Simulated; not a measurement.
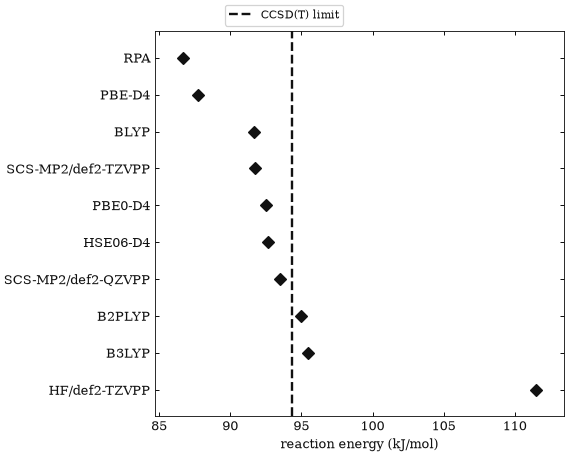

Electronic reaction energy of InH₂I ([InH2][I]) + CH₅FSi (FC[SiH3]) → CH₄FIn (F[CH2][InH2]) + SiH₃I ([SiH3]I) (SMILES in brackets) at several levels (functionals in def2-TZVPP unless a basis is named), isolated molecules at PBE0-D4 triple-zeta geometries, minima by their frequencies, no zero-point or thermal terms. The line is frozen-core CCSD(T) at the basis limit (MP2 extrapolated from triple and quadruple zeta, plus CCSD(T) less MP2 in a smaller set). RPA and B2PLYP hold a correlation term that converges slowly with the basis, so part of the distance to the limit is basis error. No dispersion term is added to BLYP, B2PLYP and B3LYP. The distance of SCS-MP2/def2-TZVPP and SCS-MP2/def2-QZVPP to the limit includes basis error. Core potentials past Kr.

### Which level comes closest to the line (CCSD(T) limit), and which misses most?

Closest B2PLYP (95.0 kJ/mol), against 94.3 kJ/mol; farthest HF/def2-TZVPP (111.5 kJ/mol).

### Give the values.

```
             level  kJ/mol  less CCSD(T) limit
               RPA    86.7                −7.7
            PBE-D4    87.7                −6.6
              BLYP    91.7                −2.7
SCS-MP2/def2-TZVPP    91.8                −2.6
           PBE0-D4    92.5                −1.8
          HSE06-D4    92.7                −1.7
SCS-MP2/def2-QZVPP    93.5                −0.8
            B2PLYP    95.0                 0.7
             B3LYP    95.5                 1.1
     HF/def2-TZVPP   111.5                17.2
     CCSD(T) limit    94.3                 0.0
```

Note: outer-core shells are correlated without core-valence functions, which makes the correlated values less sure; spin-orbit coupling is left out, and with In and I it can shift these values.
